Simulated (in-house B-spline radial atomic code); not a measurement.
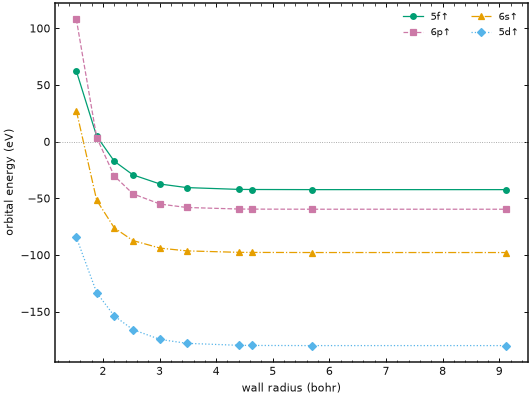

System: the Cf³⁺ ion, configuration [Rn] 5f9 (high spin). It is put inside a hard spherical wall of varying radius. Method: scalar-relativistic (spin-free one-electron X2C) Hartree-Fock, spin-polarised, average of configuration, Fermi nucleus, hard spherical wall, basis-set limit; computed with an in-house B-spline radial code. The plot shows the outer orbital energies (spin up).

> Describe the level shifts under confinement.

The levels rise as the wall closes in: 5f↑ goes from −42.4 eV at 9.12 bohr to 62.3 eV at 1.53 bohr and passes zero between 2.2 and 1.89 bohr. On compression 5f↑ drops below 6p↑ between 1.89 and 1.53 bohr; the level of higher l rises less. The fastest to rise is 6p↑ (by 167.7 eV), the slowest 5d↑ (by 95.6 eV): the wall presses hardest on the most extended orbitals.

Cost: 10 timed runs behind this took 0.39 to 0.58 s of wall time each (median 0.47 s), on one thread (processor not recorded).
